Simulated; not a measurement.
# Ti4H3: one candidate of a structure search, part 2 of 3

The task: take a trial cell of Ti4H3 to zero force and stress.

DFT PBE, scalar-relativistic, plane waves, PAW.

## (4) Spin check on a coarse mesh

input.yaml reads:

```yaml
crystal:
  lattice:
    - [0.0, 3.8342235994, 3.8342235994]
    - [3.8342235994, 0.0, 3.8342235994]
    - [3.8342235994, 3.8342235994, 0.0]
  atoms:
    - { symbol: Ti, position: [0.8691043397, 0.392686981, 0.8691043397], spin: 1.0 }
    - { symbol: Ti, position: [0.8691043397, 0.8691043397, 0.8691043397], spin: 1.0 }
    - { symbol: Ti, position: [0.392686981, 0.8691043397, 0.8691043397], spin: 1.0 }
    - { symbol: Ti, position: [0.8691043397, 0.8691043397, 0.392686981], spin: 1.0 }
    - { symbol: H, position: [0.25, 0.25, 0.25] }
    - { symbol: H, position: [0.0, 0.0, 0.0] }
    - { symbol: H, position: [0.5, 0.5, 0.5] }
basis:
  ecutwfc: 420
kpoints:
  mp_grid: { grid: [4, 4, 4] }
hamiltonian:
  xc: pbe
scf:
  occupations: { method: gaussian, width: 0.1 }
  lower_state_search: "off"
output:
  forces: true
  stress: true
  eigenvalues: true
  populations: true
magnetization:
  spin_polarized: true
```

Command:

```sh
> dft run input.yaml --threads 1 --pin off --max-ram 2560MiB --backend cpu --events-out ev --progress --plain --runs-dir out
```

The log of the run (excerpt; [...] marks lines left out):

```text
[...]
SCF converged after 16 iterations
Magnetization: 1.4480 μB (26.2240 up, 24.7760 down)
Absolute magnetization: 1.5402 μB (∫|ρ↑−ρ↓|, with the PAW one-centre terms)
Spin contamination: 0.0138 ħ² per cell (⟨S²⟩ above its minimum at these occupations)
[...]
Free energy (F): -10037.592493 eV
[...]
E sigma→0 (E₀):  -10037.567972 eV
Entropy (-TS):   -0.049042 eV (-7.006 meV/atom)
Fermi energy:    7.375588 eV
[...]
       -0.000000      -0.000000       0.640946
  P = ⅓ Tr σ = 0.6409 GPa (6.409 kbar)
--- Band table (eV; the first three rows and the last of 16) ---
[...]
--- Löwdin populations: 7 sites ---
  site symbol       q [e]    m [muB]
     0     Ti     11.7682     0.3615
     1     Ti     11.7682     0.3615
     2     Ti     11.7682     0.3615
     3     Ti     11.7682     0.3615
     4      H      1.2183    -0.0280
     5      H      1.2217     0.0262
     6      H      1.1823    -0.0348
  spilling = 0.005977 (of n_electrons = 51.000000)
```

Run time: 4.6 s. Hardware: 1 thread of Intel Xeon 6975P-C (Granite Rapids), shared host; peak memory 0.4 GiB.

Site by site:

```csv
atom,moment in the atom's sphere (μB),Löwdin electrons
Ti1,0.16,11.77
Ti2,0.16,11.77
Ti3,0.16,11.77
Ti4,0.16,11.77
H5,-0.02,1.22
H6,0.01,1.22
H7,-0.01,1.18
```

The Löwdin counts miss 0.30 of the 51 electrons, which the atomic orbitals do not span, so they are no charges.

The same cell is solved with trial moments on Ti. The largest site moment that stays is 0.16 μB and the cell's total 1.45 μB. The workflow keeps spin only above 0.25 μB on a site, so the next run goes without spin, although a moment survived, so a magnetic state may lie a little lower.

## (5) Full relaxation

The end of the coarse run is made exact in the group found at a tolerance of 0.06 Å and reduced to its primitive cell.

input.yaml reads:

```yaml
crystal:
  lattice:
    - [0.0, 3.8342235994, 3.8342235994]
    - [3.8342235994, 0.0, 3.8342235994]
    - [3.8342235994, 3.8342235994, 0.0]
  atoms:
    - { symbol: Ti, position: [0.8691043397, 0.392686981, 0.8691043397] }
    - { symbol: Ti, position: [0.8691043397, 0.8691043397, 0.8691043397] }
    - { symbol: Ti, position: [0.392686981, 0.8691043397, 0.8691043397] }
    - { symbol: Ti, position: [0.8691043397, 0.8691043397, 0.392686981] }
    - { symbol: H, position: [0.25, 0.25, 0.25] }
    - { symbol: H, position: [0.0, 0.0, 0.0] }
    - { symbol: H, position: [0.5, 0.5, 0.5] }
basis:
  ecutwfc: 420
kpoints:
  mp_grid: { grid: [8, 8, 8] }
hamiltonian:
  xc: pbe
scf:
  occupations: { method: gaussian, width: 0.1 }
output:
  forces: true
  stress: true
  eigenvalues: true
  write_density: true
  write_potential: true
  elf: true
  volumetric_format: npy
relax:
  adjacent_minimum: "off"
  f_tol: 0.01
  max_steps: 80
  cell: { stress_tol: 0.05 }
```

Command:

```sh
> dft run input.yaml --threads 1 --pin off --max-ram 2560MiB --backend cpu --events-out ev --progress --plain --runs-dir out
```

The log of the run:

```text
Warning: RAYON_NUM_THREADS=1 ignored (pool sized by the plan → 1); use --threads N
Engine: dft, x86_64-unknown-linux-gnu
Pseudopotentials: kind: paw
Pseudopotential: Ti, paw, valence charge 12, recommended cutoff 420 eV (normal), Ti.paw
Pseudopotential: H, paw, valence charge 1, recommended cutoff 420 eV (normal), H.paw
Functional definition: PBE
  parameter kappa = 0.804
  parameter beta = 0.06672455060314922
  exchange = pbe_x(kappa = kappa, mu = beta*pi^2/3)
  correlation = pbe_c(beta = beta)
Crystal: 7 atoms, lattice volume = 112.736 Å³
Basis set: ecut = 420 eV, 2229 PW (Γ), exchange–correlation on 80×80×80 points (8 copies of the dense FFT grid, shifted against one another)
Bands: 33, of which v1, the nominal top of the filled ones, is band 26 counted from 1 (25 counted from 0)
Symmetry: 24 space group operations
Space group: F-43m (ITA 216), of the structure as read, at distance tolerance 4.8e-5 Å
k-points: 29 of 512 (time reversal used)
Non-local potential: Ti, projectors of the file, l = 0: 3, l = 1: 2, l = 2: 3, l = 3: 1
Non-local potential: H, projectors of the file, l = 0: 2, l = 1: 1
PAW form: soft (Blöchl's): semilocal exchange-correlation on the pseudo side does not see the compensation charge
PAW one-centre angular grid: Ti, 590 points (default); XC on 64 Gauss nodes
PAW one-centre angular grid: H, 110 points (default); XC on 64 Gauss nodes
Initial density: superposition of atomic densities (neutral atoms: chi_scale 0, normalization atom), corrected by the library's trained network
Initial wavefunctions: pseudopotential atomic-orbital guess
Functional: x = pbe(κ = 0.804, μ = 0.2195149727645171), c = pbe(β = 0.06672455060314922)
SCF iter   1: F=—  HF=-10037.562057 eV  |F-HF|=—  |Δ(HF+E_count)|=         —  Δρ=9.52e-3  dr2=9.25e-2  ethr=1.77e-3  ⟨swp⟩=5.0  Hψ=4014  notcnv=0
preconditioner: auto → Kerker (q_TF=auto, 2.390 Å⁻¹)  [metal: Δε(μ)=0.003 eV  Ē_g=2.917 eV  σ=0.100 eV  W_gap=0.02  n_scr=26 (ndim 8)  ℏωp=15.2 eV  f_vac=0.000  D(μ)=12.00/eV (n_scr^D=168)]
SCF iter   2: F=—  HF=-10037.556597 eV  |F-HF|=—  |Δ(HF+E_count)|=   5.46e-3  Δρ=5.43e-3  dr2=3.22e-2  ethr=1.81e-4  ⟨swp⟩=1.0  Hψ=1189  notcnv=0
SCF iter   3: F=—  HF=-10037.554493 eV  |F-HF|=—  |Δ(HF+E_count)|=   2.10e-3  Δρ=7.77e-4  dr2=9.23e-4  ethr=6.30e-5  ⟨swp⟩=2.0  Hψ=1184  notcnv=0
SCF iter   4: F=—  HF=-10037.554575 eV  |F-HF|=—  |Δ(HF+E_count)|=   8.17e-5  Δρ=2.56e-4  dr2=7.69e-5  ethr=1.81e-6  ⟨swp⟩=2.2  Hψ=1105  notcnv=0
SCF iter   5: F=—  HF=-10037.554610 eV  |F-HF|=—  |Δ(HF+E_count)|=   3.50e-5  Δρ=7.34e-5  dr2=7.07e-6  ethr=1.51e-7  ⟨swp⟩=2.5  Hψ=1417  notcnv=0
SCF iter   6: F=—  HF=-10037.554611 eV  |F-HF|=—  |Δ(HF+E_count)|=   1.90e-6  Δρ=2.11e-5  dr2=6.00e-7  ethr=1.39e-8  ⟨swp⟩=2.0  Hψ=1153  notcnv=0
SCF iter   7: F=-10037.554612 eV  HF=-10037.554612 eV  |F-HF|=9.06e-10  |Δ(HF+E_count)|=   8.90e-8  Δρ=6.96e-6  dr2=5.75e-8  ethr=1.96e-10  ⟨swp⟩=13.9  Hψ=6420  notcnv=0
SCF 1 converged in 7 iterations: F = -10037.554612 eV  dr2 = 5.75e-8
relax step   1: F+E_penalty+E_count = -10037.55461156 eV  Δ(F+E_penalty+E_count) = +0.000e0 eV  max|allowed force component| = 4.799e-2 eV/Å  Δτ_max = 0.0000 Å  P = +0.509 GPa  Ω = 112.736 Å³  (7 SCF iters, dr2 threshold 1.00e-7 eV, accepted)
Crystal: 7 atoms, lattice volume = 113.655 Å³
Initial density: handed on by an earlier stage of this run
Initial wavefunctions: those handed on with the density
iter 1 solved again at ethr=9.08e-6 eV; its pass at ethr=3.10e-3 eV (dr2=4.63e-3 eV) is discarded
SCF iter   1: F=—  HF=-10037.557857 eV  |F-HF|=—  |Δ(HF+E_count)|=         —  Δρ=1.32e-3  dr2=4.32e-3  ethr=9.08e-6  ⟨swp⟩=2.3  Hψ=4777  notcnv=0
preconditioner: auto → Kerker (q_TF=auto, 2.387 Å⁻¹)  [metal: Δε(μ)=0.019 eV  Ē_g=2.879 eV  σ=0.100 eV  W_gap=0.11  n_scr=26 (ndim 8)  ℏωp=15.2 eV  f_vac=0.000  D(μ)=12.23/eV (n_scr^D=168)]
SCF iter   2: F=—  HF=-10037.557059 eV  |F-HF|=—  |Δ(HF+E_count)|=   7.98e-4  Δρ=7.03e-4  dr2=1.57e-3  ethr=8.46e-6  ⟨swp⟩=2.0  Hψ=985  notcnv=0
SCF iter   3: F=—  HF=-10037.556628 eV  |F-HF|=—  |Δ(HF+E_count)|=   4.31e-4  Δρ=1.32e-4  dr2=3.52e-5  ethr=3.08e-6  ⟨swp⟩=2.0  Hψ=1221  notcnv=0
SCF iter   4: F=—  HF=-10037.556640 eV  |F-HF|=—  |Δ(HF+E_count)|=   1.17e-5  Δρ=5.24e-5  dr2=4.41e-6  ethr=6.90e-8  ⟨swp⟩=2.5  Hψ=1369  notcnv=0
iter 5 did not close the SCF: its close was put off for the readings that it lacked (scf_convergence_deferred on its scf_iter line)
SCF iter   5: F=-10037.556640 eV  HF=-10037.556640 eV  |F-HF|=1.09e-7  |Δ(HF+E_count)|=   6.99e-8  Δρ=1.44e-5  dr2=2.55e-7  ethr=8.65e-9  ⟨swp⟩=2.3  Hψ=1357  notcnv=0
SCF iter   6: F=-10037.556640 eV  HF=-10037.556640 eV  |F-HF|=9.93e-10  |Δ(HF+E_count)|=   1.25e-7  Δρ=3.38e-6  dr2=1.21e-8  ethr=5.01e-10  ⟨swp⟩=6.6  Hψ=5580  notcnv=0
SCF 2 converged in 6 iterations: F = -10037.556640 eV  dr2 = 1.21e-8
relax step   2: F+E_penalty+E_count = -10037.55663975 eV  Δ(F+E_penalty+E_count) = -2.028e-3 eV  max|allowed force component| = 7.167e-3 eV/Å  Δτ_max = 0.0034 Å  P = +0.088 GPa  Ω = 113.655 Å³  energy of the carried Pulay correction = -3.284e-4 eV  (6 SCF iters, dr2 threshold 6.46e-7 eV, accepted)
Crystal: 7 atoms, lattice volume = 113.849 Å³
iter 1 solved again at ethr=3.54e-7 eV; its pass at ethr=3.10e-3 eV (dr2=1.80e-4 eV) is discarded
SCF iter   1: F=—  HF=-10037.556682 eV  |F-HF|=—  |Δ(HF+E_count)|=         —  Δρ=2.56e-4  dr2=1.68e-4  ethr=3.54e-7  ⟨swp⟩=3.0  Hψ=4888  notcnv=0
preconditioner: auto → Kerker (q_TF=auto, 2.387 Å⁻¹)  [metal: Δε(μ)=0.018 eV  Ē_g=2.879 eV  σ=0.100 eV  W_gap=0.10  n_scr=26 (ndim 8)  ℏωp=15.2 eV  f_vac=0.000  D(μ)=12.25/eV (n_scr^D=168)]
SCF iter   2: F=—  HF=-10037.556658 eV  |F-HF|=—  |Δ(HF+E_count)|=   2.38e-5  Δρ=1.37e-4  dr2=6.13e-5  ethr=3.29e-7  ⟨swp⟩=2.0  Hψ=985  notcnv=0
SCF iter   3: F=—  HF=-10037.556656 eV  |F-HF|=—  |Δ(HF+E_count)|=   1.75e-6  Δρ=2.67e-5  dr2=1.45e-6  ethr=1.20e-7  ⟨swp⟩=2.0  Hψ=1209  notcnv=0
SCF iter   4: F=—  HF=-10037.556642 eV  |F-HF|=—  |Δ(HF+E_count)|=   1.45e-5  Δρ=1.07e-5  dr2=1.58e-7  ethr=2.84e-9  ⟨swp⟩=2.3  Hψ=1293  notcnv=0
iter 5 did not close the SCF: its close was put off for the readings that it lacked (scf_convergence_deferred on its scf_iter line)
SCF iter   5: F=-10037.556642 eV  HF=-10037.556642 eV  |F-HF|=4.49e-9  |Δ(HF+E_count)|=   3.41e-9  Δρ=2.85e-6  dr2=9.22e-9  ethr=3.10e-10  ⟨swp⟩=2.2  Hψ=1495  notcnv=0
SCF iter   6: F=-10037.556642 eV  HF=-10037.556642 eV  |F-HF|=1.82e-12  |Δ(HF+E_count)|=   4.79e-9  Δρ=7.95e-7  dr2=6.01e-10  ethr=1.81e-11  ⟨swp⟩=5.1  Hψ=4976  notcnv=0
SCF 3 converged in 6 iterations: F = -10037.556642 eV  dr2 = 6.01e-10
relax step   3: F+E_penalty+E_count = -10037.55664153 eV  Δ(F+E_penalty+E_count) = -1.780e-6 eV  max|allowed force component| = 1.007e-5 eV/Å  Δτ_max = 0.0006 Å  P = +0.003 GPa  Ω = 113.849 Å³  energy of the carried Pulay correction = -3.971e-4 eV  (6 SCF iters, dr2 threshold 1.95e-8 eV, accepted)
Initial wavefunctions: pseudopotential atomic-orbital guess (no wavefunctions were taken with the density)
iter 1 solved again at ethr=1.57e-7 eV; its pass at ethr=3.10e-3 eV (dr2=8.02e-5 eV) is discarded
SCF iter   1: F=—  HF=-10037.556777 eV  |F-HF|=—  |Δ(HF+E_count)|=         —  Δρ=1.42e-4  dr2=5.16e-7  ethr=1.57e-7  ⟨swp⟩=3.7  Hψ=6412  notcnv=0
preconditioner: auto → Kerker (q_TF=auto, 2.387 Å⁻¹)  [metal: Δε(μ)=0.017 eV  Ē_g=2.880 eV  σ=0.100 eV  W_gap=0.10  n_scr=26 (ndim 8)  ℏωp=15.2 eV  f_vac=0.000  D(μ)=12.25/eV (n_scr^D=168)]
SCF iter   2: F=—  HF=-10037.556944 eV  |F-HF|=—  |Δ(HF+E_count)|=   1.67e-4  Δρ=7.20e-5  dr2=1.30e-7  ethr=1.01e-9  ⟨swp⟩=2.0  Hψ=1179  notcnv=0
SCF iter   3: F=—  HF=-10037.557000 eV  |F-HF|=—  |Δ(HF+E_count)|=   5.55e-5  Δρ=1.44e-6  dr2=7.90e-10  ethr=2.56e-10  ⟨swp⟩=2.0  Hψ=1047  notcnv=0
SCF iter   4: F=—  HF=-10037.557000 eV  |F-HF|=—  |Δ(HF+E_count)|=   1.22e-8  Δρ=3.63e-7  dr2=1.43e-10  ethr=1.55e-12  ⟨swp⟩=2.6  Hψ=1575  notcnv=0
iter 5 did not close the SCF: its close was put off for the readings that it lacked (scf_convergence_deferred on its scf_iter line)
SCF iter   5: F=-10037.557000 eV  HF=-10037.557000 eV  |F-HF|=5.46e-12  |Δ(HF+E_count)|=  8.91e-11  Δρ=7.80e-8  dr2=1.17e-11  ethr=1.00e-12  ⟨swp⟩=1.6  Hψ=977  notcnv=0
SCF iter   6: F=-10037.557000 eV  HF=-10037.557000 eV  |F-HF|=0.00e0  |Δ(HF+E_count)|=  7.28e-12  Δρ=4.96e-8  dr2=2.97e-12  ethr=1.00e-12  ⟨swp⟩=4.9  Hψ=3676  notcnv=0
SCF 4 converged in 6 iterations: F = -10037.557000 eV  dr2 = 2.97e-12
relax step   4: F+E_penalty+E_count = -10037.55699955 eV  Δ(F+E_penalty+E_count) = -3.580e-4 eV  max|allowed force component| = 1.963e-6 eV/Å  Δτ_max = 0.0000 Å  P = +0.004 GPa  Ω = 113.849 Å³  stress off target by 4.22e-3 GPa  SCF on the basis re-selected at this cell (its energy is not comparable with the rows above)  (6 SCF iters)
basis re-selected at this cell: Δ(F+E_penalty+E_count) = -3.580e-4 eV, ΔP = +0.002 GPa vs the last step (what re-selecting the basis moved, of the pressure what is left beyond the Pulay correction that the steps carried, after the strain that the cell walked since its last selection, with what the two solves' SCF thresholds leave and, on support functions, any second-order correction that the steps lacked; it is no measure of the basis error at this ecutwfc). This SCF's stress stands 4.22e-3 GPa from its target on what of the cell is left free (relax.cell.stress_tol is 5.00e-2 GPa) and its largest allowed force component is 1.96e-6 eV/Å (relax.f_tol is 1.00e-2 eV/Å): within both
SCF converged after 6 iterations
Free energy (F): -10037.557000 eV
Harris-Foulkes:  -10037.557000 eV  (|F-HF|=0.00e0)
Internal energy: -10037.495727 eV  (E = F + TS)
E sigma→0 (E₀):  -10037.526363 eV
Entropy (-TS):   -0.061272 eV (-8.753 meV/atom)
Fermi energy:    7.219698 eV
--- Per-component energies (eV) ---
  E_band       = -906.488577
  E_kinetic    = 1131.253468
  E_local      = -5267.867928  (includes V_loc(G=0)·N_el)
  E_nonlocal   = 46.339144
  E_hartree    = 2196.398962
  E_xc         = -410.906793
  E_vxc        = -514.831161  (∫ρ·V_xc dr)
  E_paw        = -4197.340069  (= ΣΔE_a)
  E_vpaw       = -694.177354  (= ΣTr[D̂ρ^β])
  E_aug_tail   = -0.002756  (compensation charges beyond the density's cutoff)
  E_ewald      = -3535.369756
  E_smearing   = -0.061272  (= −TS)
  E_closure    = 0.000000  (closes the sum)
  Σ components = -10037.557000   (vs F -10037.557000, Δ=0.00e0)
--- Forces (eV/Å), atoms counted from 1 ---
  atom   1  Ti     0.00000196    -0.00000196     0.00000196
  atom   2  Ti    -0.00000196    -0.00000196    -0.00000196
  atom   3  Ti    -0.00000196     0.00000196     0.00000196
  atom   4  Ti     0.00000196     0.00000196    -0.00000196
  atom   5  H      0.00000000    -0.00000000    -0.00000000
  atom   6  H      0.00000000    -0.00000000    -0.00000000
  atom   7  H     -0.00000000     0.00000000     0.00000000
  max |Σ_I F_I| component: 2.63e-17 eV/Å
--- Stress (GPa, compression-positive) ---
        0.004221      -0.000000      -0.000000
       -0.000000       0.004221      -0.000000
       -0.000000      -0.000000       0.004221
  P = ⅓ Tr σ = 0.0042 GPa (0.042 kbar)
--- Band table (eV; the first three rows and the last of 29) ---
  k-point 0: bands = ["-49.3985", "-49.1923", "-49.1923", "-49.1923", "-26.2023", "-25.9034", "-25.9034", "-25.9034", "-25.8096", "-25.8096", "-25.4277", "-25.4277", "-25.4277", "-25.0190", "-25.0190", "-25.0190", "-0.3005", "2.5152", "5.7057", "5.7057", "5.7057", "6.0276", "6.6104", "6.6104", "6.6104", "6.9296", "6.9296", "8.2941", "9.4569", "9.7042", "9.7042", "9.7042", "9.7217"]
  k-point 1: bands = ["-49.3941", "-49.1969", "-49.1923", "-49.1923", "-26.1768", "-25.8971", "-25.8940", "-25.8940", "-25.8045", "-25.8045", "-25.4391", "-25.4391", "-25.4277", "-25.0550", "-25.0231", "-25.0231", "-0.2189", "2.5924", "5.5235", "5.7783", "5.7783", "5.8057", "6.6859", "6.6859", "6.9708", "6.9708", "7.0291", "8.0257", "8.8145", "9.2965", "9.2965", "9.6860", "9.6860"]
  k-point 2: bands = ["-49.3823", "-49.2091", "-49.1923", "-49.1923", "-26.1145", "-25.8747", "-25.8747", "-25.8721", "-25.7844", "-25.7844", "-25.4717", "-25.4717", "-25.4277", "-25.1526", "-25.0325", "-25.0325", "-0.0079", "2.8089", "5.0175", "5.7184", "5.9708", "5.9708", "6.8603", "6.8603", "7.1445", "7.1445", "7.2901", "7.7831", "8.1069", "8.6966", "8.6966", "9.4145", "9.4145"]
  k-point 28: bands = ["-49.3440", "-49.2484", "-49.1924", "-49.1924", "-25.8757", "-25.8462", "-25.8359", "-25.8031", "-25.7405", "-25.7105", "-25.5510", "-25.5157", "-25.4863", "-25.3930", "-25.0872", "-25.0842", "0.5782", "3.9447", "3.9517", "5.1590", "6.5152", "6.7533", "6.8121", "6.8153", "6.9657", "7.1298", "7.5805", "7.7510", "7.9760", "8.0504", "8.3638", "8.6567", "8.9049"]
--- Relaxed structure (3 steps of the walk, 3 accepted, 1 SCFs on fresh bases) ---
  F+E_penalty+E_count = -10037.55699955 eV   max|allowed force component| = 1.963e-6 eV/Å   (the final SCF, on the basis selected at the relaxed cell)
  cell:  # Å, volume = 113.8489 Å³
    - [6.544368454750273e-34, 3.8467996510703504, 3.8467996510703504]
    - [3.8467996510703504, -5.174987220909583e-34, 3.8467996510703504]
    - [3.8467996510703504, 3.8467996510703504, -1.528611609868677e-34]
  atoms:
    - { symbol: Ti, position: [0.8687989991642815, 0.3936030025071553, 0.8687989991642816] }
    - { symbol: Ti, position: [0.8687989991642815, 0.8687989991642815, 0.8687989991642815] }
    - { symbol: Ti, position: [0.3936030025071553, 0.8687989991642815, 0.8687989991642816] }
    - { symbol: Ti, position: [0.8687989991642815, 0.8687989991642815, 0.3936030025071553] }
    - { symbol: H, position: [0.24999999999999997, 0.24999999999999997, 0.24999999999999997] }
    - { symbol: H, position: [-7.069241949368678e-21, -3.0296751211579206e-21, 7.069241949368642e-21] }
    - { symbol: H, position: [0.4999999999999999, 0.4999999999999999, 0.4999999999999999] }
```

Run time: 18 s. Hardware: 1 thread of Intel Xeon 6975P-C (Granite Rapids), shared host; peak memory 0.43 GiB.

Relaxation path:

```
step  energy from step 1 (eV/cell)  largest force component (eV/Å)  pressure (GPa)  volume (Å³)
   1                        0.0000                          0.0480            0.51       112.74
   2                       -0.0020                          0.0072            0.09       113.66
   3                       -0.0020                          0.0000            0.00       113.85
   4                       -0.0024                          0.0000            0.00       113.85
```

Step 1 is the start. Step 4 repeats the geometry before it on a plane-wave basis chosen anew for that cell, so its energy need not be comparable with the rows above.

Lengths and angles in the start's conventional setting:

|  | before | after | change |
| --- | --- | --- | --- |
| a (Å) | 7.668 | 7.694 | +0.3 % |
| b (Å) | 7.668 | 7.694 | +0.3 % |
| c (Å) | 7.668 | 7.694 | +0.3 % |
| volume (Å³/atom) | 16.11 | 16.26 | +1.0 % |
| shortest distance (Å) | 1.739 | 1.748 | +0.6 % |
| space group (0.01 Å) | F-43m | F-43m | same |

The run keeps the 24 symmetry operations of the start, so it could not have lowered the symmetry.

Axes a, b and c in the maps are those of this run's conventional cell (a, b, c = 7.694, 7.694, 7.694 Å).

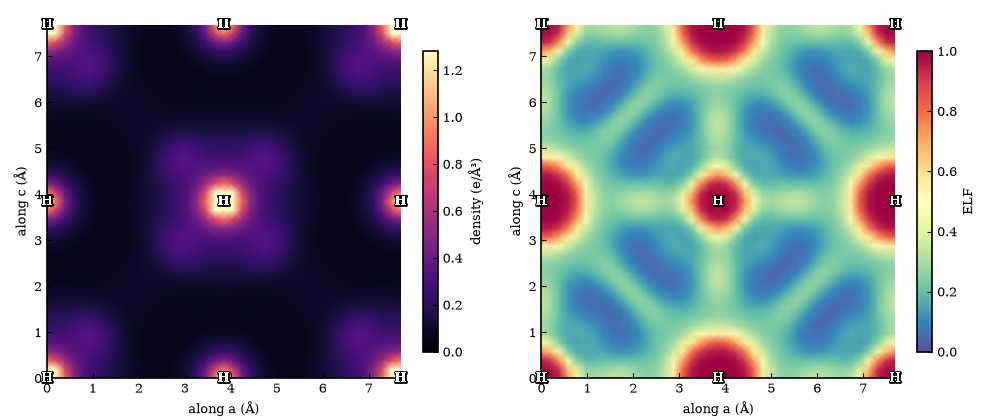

Density (left) and ELF (right) in a lattice plane of the grid's cell (edges 7.69 and 7.69 Å, at 0.000 of the third edge), which holds H. Only atoms in the plane are labelled; the density scale stops at 1.28 e/Å³. Both are smooth fields of the valence electrons: close to the nuclei they are not physical.

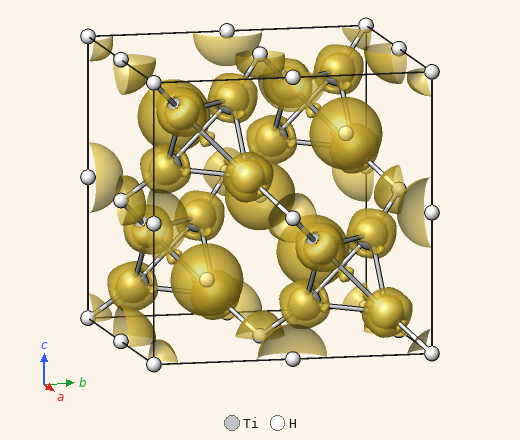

Surface of ELF = 0.59, drawn in one cell.

Outside the cores ELF peaks at 1.00 at H; 0.65 between the atoms, 1.6 Å from Ti.

## (6) A run with other settings

input.yaml reads:

```yaml
crystal:
  lattice:
    - [0.0, 3.8467996511, 3.8467996511]
    - [3.8467996511, 0.0, 3.8467996511]
    - [3.8467996511, 3.8467996511, 0.0]
  atoms:
    - { symbol: Ti, position: [0.8687989992, 0.3936030025, 0.8687989992] }
    - { symbol: Ti, position: [0.8687989992, 0.8687989992, 0.8687989992] }
    - { symbol: Ti, position: [0.3936030025, 0.8687989992, 0.8687989992] }
    - { symbol: Ti, position: [0.8687989992, 0.8687989992, 0.3936030025] }
    - { symbol: H, position: [0.25, 0.25, 0.25] }
    - { symbol: H, position: [0.0, 0.0, 0.0] }
    - { symbol: H, position: [0.5, 0.5, 0.5] }
basis:
  ecutwfc: 420
kpoints:
  mp_grid: { grid: [8, 8, 8] }
hamiltonian:
  xc: pbe
  hubbard: { sites: [{ species: Ti, l: d, u_eff: 20.0 }] }
scf:
  occupations: { method: gaussian, width: 0.1 }
  max_iter: 50
output:
  forces: true
  eigenvalues: true
  stress: true
```

Command:

```sh
> dft run input.yaml --threads 1 --pin off --max-ram 2560MiB --backend cpu --events-out ev --progress --plain --runs-dir out
```

The log of the run (excerpt; [...] marks lines left out):

```text
Warning: RAYON_NUM_THREADS=1 ignored (pool sized by the plan → 1); use --threads N
Ti: projections on atomic orbitals take those of the free atom [Ne] 3s2 3p6 3d2 4s2, of charge +0.00 (hamiltonian.pseudopotentials.projection_atoms); the dataset's partial waves leave at most 4.1e-7 of an orbital's norm unspanned inside its sphere
[...]
  atom   4  Ti    -0.69104737    -0.69104737     0.69104737
  atom   5  H     -0.00000000     0.00000000     0.00000000
  atom   6  H     -0.00000000     0.00000000    -0.00000000
  atom   7  H      0.00000000    -0.00000000     0.00000000
[...]
--- Stress (GPa, compression-positive) ---
       22.629141       0.000000       0.000000
       -0.000000      22.629141      -0.000000
        0.000000      -0.000000      22.629141
  P = ⅓ Tr σ = 22.6291 GPa (226.291 kbar)
--- Band table (eV; the first three rows and the last of 29) ---
[...]
Occupation matrices written to <dir>
```

Wall time 17 s (1 thread of Intel Xeon 6975P-C (Granite Rapids), shared host); peak memory 0.46 GiB.

[end of part 2 of 3]
